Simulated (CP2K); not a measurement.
# N 1s spectrum of 4-methylpyridine

4-methylpyridine (C₆H₇N) as a free molecule: its N 1s excitations, computed by linear-response time-dependent DFT in CP2K (PBE with 45 % exact exchange, aug-cc-pVDZ basis) at a relaxed geometry; the core level is corrected by the GW2X method. Each line is drawn as a Gaussian of 0.4 eV full width. The dashed line marks the ionisation threshold.

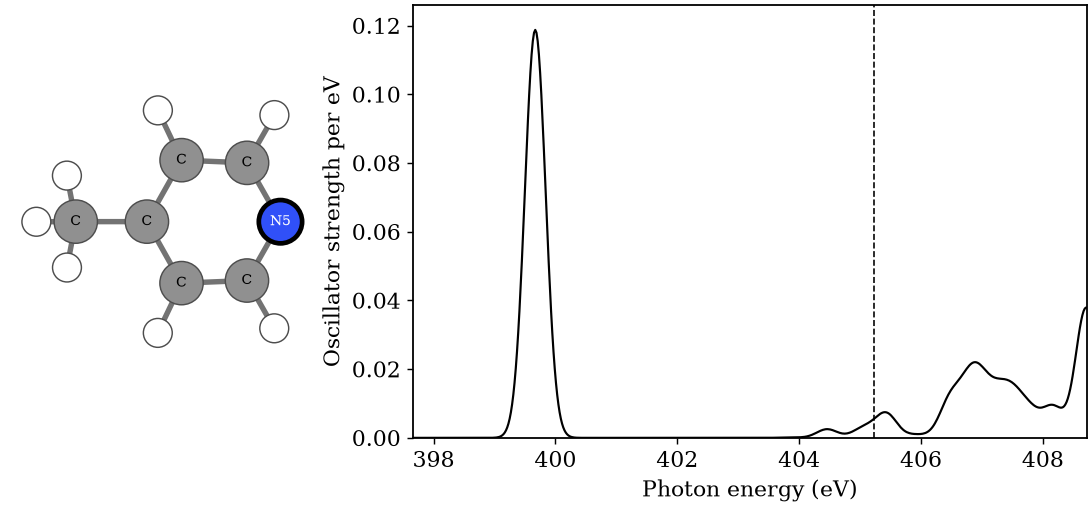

The first maximum lies at 399.7 eV, 5.6 eV below the threshold at 405.2 eV. N 1s lines computed in this way usually lie within about 1 eV of measured ones; vibrations are left out. Lines above the threshold stand for a continuum and depend on the basis set.

Measured cost: 37 s on 2 threads of Arm Neoverse V1, shared host (CP2K, core-level spectrum, PBEh(45%), all-electron, C6H7N, 14 atoms, basis aug-cc-pVDZ).
